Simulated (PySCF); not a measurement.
# Geometry relaxation, with input and output: CH3Ga

The run: geometry relaxation of CH3Ga. Method and program: RKS PBE0-D4/def2-TZVP, density fitting (PySCF 2.14.0).

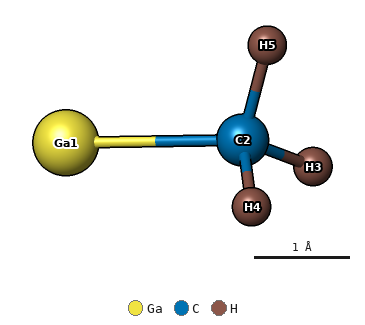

The starting structure (ball-and-stick view, seen at a tilt; atoms are numbered from 1 in the order of the input). Sticks mark near contacts. Bond lengths as drawn: C–Ga 2.01 Å and C–H 1.10 Å.

**The input**
```python
import json, numpy as np
from pyscf import gto, scf, dft, mp, cc
EV, BOHR = 27.211386245988, 0.529177210903
mol = gto.M(atom="""
Ga 0.117424 -0.308901 -0.272441
C -0.430366 1.142721 1.010158
H -1.464120 1.000661 1.344093
H -0.362640 2.130385 0.540753
H 0.211144 1.148511 1.898190
""", basis="def2-tzvp", charge=0, spin=0, max_memory=7225, verbose=0)
def mean_field(mol, dm=None):
    mf = dft.RKS(mol, xc="pbe0").density_fit()
    mf.conv_tol = 1e-9; mf.grids.level = 4
    mf.kernel(dm0=dm)
    if not mf.converged: mf = mf.newton().run(mf.mo_coeff, mf.mo_occ)
    assert mf.converged
    return mf
def d4(mol):
    from pyscf.dispersion.dftd4 import DFTD4Dispersion
    real = gto.M(atom=[(mol.atom_pure_symbol(i), mol.atom_coord(i)) for i in range(5)], unit='B', charge=mol.charge, spin=None, basis='def2-svp', verbose=0)
    r = DFTD4Dispersion(real, xc="pbe0", atm=True).get_dispersion(grad=True); return r["energy"], r["gradient"]
def energy_and_gradient(mol, dm=None):
    mf = mean_field(mol, dm); e, g = d4(mol)
    return mf, (mf.e_tot + e) * EV, (mf.nuc_grad_method().kernel()[:5] + g) * EV / BOHR
out = {}
# rational-function steps on a BFGS-updated Hessian; the first Hessian (eV/A^2) comes from GFN2-xTB
H = np.load("h0.npy"); x = mol.atom_coords(unit="A").ravel(); dm = old = None; trust = 0.2; steps = []
for it in range(90):
    mol.set_geom_(x.reshape(-1, 3), unit="A"); mf, e, g = energy_and_gradient(mol, dm); g = g.ravel(); dm = mf.make_rdm1()
    print(f"relax step {it + 1}: E = {e:.6f} eV, largest force component {abs(g).max():.4f} eV/A", flush=True); steps.append([e, x.reshape(-1, 3).tolist(), (-g).reshape(-1, 3).tolist()])
    if abs(g).max() < 0.008: out['converged'] = True; break
    if old is not None:
        s, z = x - old[0], g - old[1]
        if s @ z > 1e-8: H = H + np.outer(z, z) / (s @ z) - np.outer(H @ s, H @ s) / (s @ H @ s)
        trust = max(0.03, trust / 2) if e > old[2] + 1e-4 else min(0.35, trust * 1.3)
    w, V = np.linalg.eigh(H); w = np.maximum(abs(w), 0.08); f = V.T @ g; M = np.diag(np.append(w, 0.0)); M[-1, :-1] = M[:-1, -1] = f
    dx = V @ (-f / (w - np.linalg.eigvalsh(M)[0])); big = np.linalg.norm(dx.reshape(-1, 3), axis=1).max(); dx *= min(1, trust / big)
    old = (x, g, e); x = x + dx
out.update(energy=e, forces=steps[-1][2], positions=steps[-1][1], steps=steps)
out['s2'] = mf.spin_square()[0]; out['nelec'] = mol.nelec
print(f"Total energy {out['energy']:.6f} eV, <S^2> {out['s2']:.4f}")
json.dump(out, open("out.json", "w"), default=float)
```

Launched with:
```bash
OMP_NUM_THREADS=4 python run.py
```

**Output**
```
relax step 1: E = -53455.523859 eV, largest force component 0.1851 eV/A
relax step 2: E = -53455.526708 eV, largest force component 0.0296 eV/A
relax step 3: E = -53455.525947 eV, largest force component 0.0653 eV/A
relax step 4: E = -53455.526839 eV, largest force component 0.0017 eV/A
```

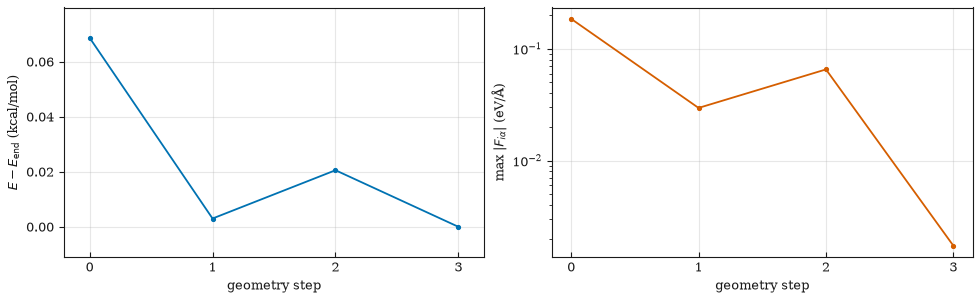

Progress of the relaxation, step by step (the first geometry is step 0 here and step 1 in the log).

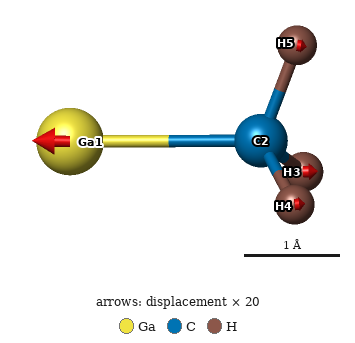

The starting structure with the displacements as red arrows, magnified 20 times (ball-and-stick view, seen on its broad side). The two geometries are laid on each other by the best rigid fit. Ga1 moves most after the best rigid fit: 0.020 Å. By element the largest moves are Ga 0.020 Å, H 0.008 Å, C 0.002 Å. Distances before and after: Ga1–C2 2.013 → 2.035 Å. The energy falls by 0.07 kcal/mol in 3 geometry steps. Largest force component: 0.19 eV/Å at the start, 0.0017 eV/Å at the end. (Atoms are counted from 1 in the order of the input.)

```
Total energy -53455.526839 eV, <S^2> 0.0000
```

**Trajectory as extended XYZ (Å, eV, eV/Å), 4 frames, from step=1 to step=4**
```
5
Properties=species:S:1:pos:R:3:forces:R:3 step=1 energy=-53455.52386
Ga    0.1174   -0.3089   -0.2724    0.0717  -0.1851  -0.1640
C    -0.4304    1.1427    1.0102   -0.0430   0.1089   0.0928
H    -1.4641    1.0007    1.3441   -0.0263   0.0197   0.0264
H    -0.3626    2.1304    0.5408   -0.0060   0.0356   0.0113
H     0.2111    1.1485    1.8982    0.0036   0.0206   0.0337
5
Properties=species:S:1:pos:R:3:forces:R:3 step=2 energy=-53455.52671
Ga    0.1264   -0.3193   -0.2829    0.0050  -0.0296  -0.0249
C    -0.4342    1.1427    1.0114    0.0118   0.0158   0.0110
H    -1.4674    1.0081    1.3516   -0.0050   0.0002   0.0021
H    -0.3636    2.1318    0.5433   -0.0043   0.0049   0.0076
H     0.2105    1.1486    1.8986   -0.0074   0.0085   0.0043
5
Properties=species:S:1:pos:R:3:forces:R:3 step=3 energy=-53455.52595
Ga    0.1116   -0.3283   -0.2876    0.0166   0.0260   0.0178
C    -0.4209    1.1466    1.0127   -0.0653  -0.0331  -0.0125
H    -1.4586    0.9911    1.3366    0.0255   0.0245   0.0086
H    -0.3662    2.1392    0.5507    0.0081  -0.0043  -0.0081
H     0.2062    1.1613    1.9113    0.0151  -0.0132  -0.0057
5
Properties=species:S:1:pos:R:3:forces:R:3 step=4 energy=-53455.52684
Ga    0.1252   -0.3226   -0.2855   -0.0007   0.0010   0.0009
C    -0.4316    1.1428    1.0119    0.0016  -0.0003  -0.0013
H    -1.4657    1.0047    1.3495   -0.0017  -0.0008   0.0001
H    -0.3647    2.1333    0.5463    0.0001   0.0000  -0.0001
H     0.2089    1.1512    1.9019    0.0007   0.0000   0.0005
```

**Results in brief**

| quantity | value |
| --- | --- |
| outcome | converged |
| total energy | −53455.5268 eV |
| largest force (length of the vector) at the end | 0.002 eV/Å |
| hardware | 4 threads of Intel Xeon, 31 GiB of memory available, shared host |
| wall time | 11 s (CPU time 36 s) |
| peak memory | 0.94 GiB |
